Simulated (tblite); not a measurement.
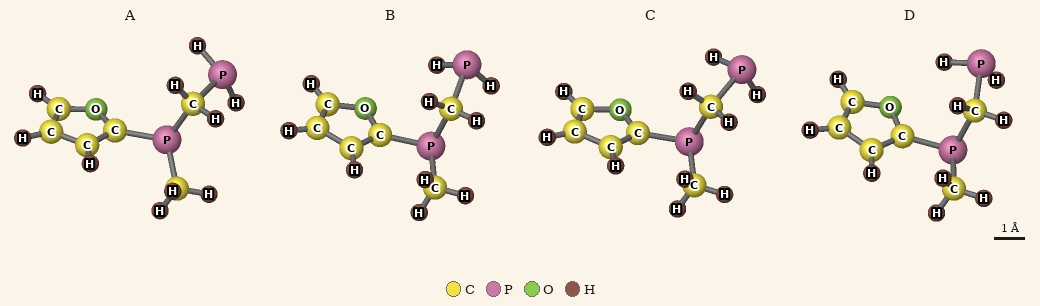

4 geometries from one relaxation of C$_{6}$H$_{10}$OP$_{2}$, in shuffled order. Style: ball-and-stick. Shown at a tilt.

Theory: tblite 0.8.0, GFN2-xTB geometry optimisation, gas phase. 

Q: Put them in the order of the run, from the start to the converged end.

A: A, C, B, D. They are steps 0, 28, 76, 124, at +44.9 kcal/mol, +2.52 kcal/mol, +1.17 kcal/mol relative to the last. The largest move after the best rigid fit is that of an H atom, 1.29 Å. Largest moves by element: H 1.29 Å, P 0.83 Å, C 0.54 Å, O 0.51 Å. Some distances before and after: H–P 1.469 → 1.391 Å, C–P 1.820 → 1.873 Å, C–H 1.135 → 1.088 Å, C–O 1.314 → 1.353 Å. Bond angles that change, for instance: H–P–H 109.1° → 91.7°, C–P–C 114.6° → 98.1°, P–C–O 130.3° → 115.3°. The energy falls by 44.9 kcal/mol in 124 geometry steps.

Cost: the GFN2-xTB geometry optimisation behind this (19 atoms in its input) took 0.9 s (wall time) on one thread of Arm Neoverse V2, with a peak memory of 0.18 GiB. The host was shared with other jobs, which can slow a run.
